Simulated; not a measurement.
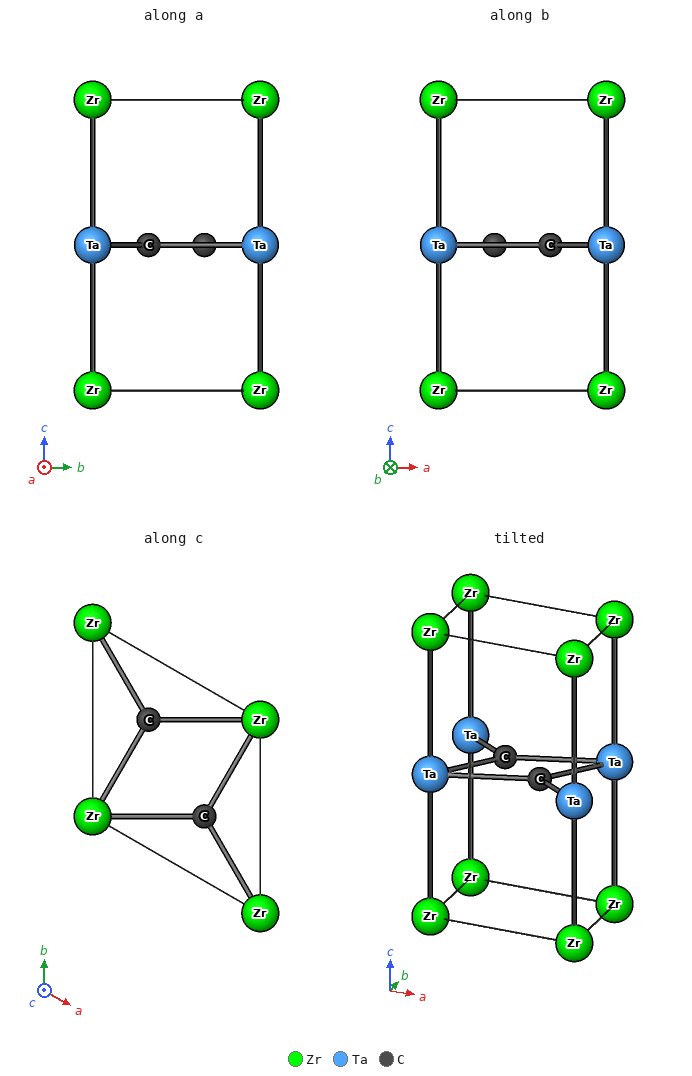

The crystal in a ball-and-stick representation, seen along the a axis, along the b axis, along the c axis and slightly off an axis. The edges of the conventional unit cell are marked.

Lattice parameters: a = 3.7830 Å, b = 3.7830 Å, c = 5.6824 Å, α = 90.000°, β = 90.000°, γ = 120.000°.

Question: Record the structure as a CIF with its space group and independent sites.

Answer:
```cif
data_structure
_symmetry_space_group_name_H-M 'P 6/m m m'
_symmetry_Int_Tables_number 191
_cell_length_a 3.7830
_cell_length_b 3.7830
_cell_length_c 5.6824
_cell_angle_alpha 90.000
_cell_angle_beta 90.000
_cell_angle_gamma 120.000
_cell_volume 70.43
loop_
_atom_site_label
_atom_site_type_symbol
_atom_site_symmetry_multiplicity
_atom_site_Wyckoff_symbol
_atom_site_fract_x
_atom_site_fract_y
_atom_site_fract_z
_atom_site_occupancy
Zr1 Zr 1 a 0.0000 0.0000 0.0000 1
Ta1 Ta 1 b 0.0000 0.0000 0.5000 1
C1 C 2 d 0.3333 0.6667 0.5000 1
```

The structure comes from a random cell made by a generator, so it need not be a real form of the compound. Earlier steps of the study, as a rule a relaxation of our own, may have changed the cell and positions, so they can lie some per cent off the listed ones. A calculation with the program used it as input.

The PBE single point behind this (8 atoms in its input) needed 10 s of wall time on one thread of Arm Neoverse V2, with a peak memory of 0.47 GiB. The command was `dft run input.yaml --threads 1 --pin off --max-ram 2560MiB --backend cpu --events-out ev --progress --plain --runs-dir out`. The host was shared with other jobs. The program was a development build.
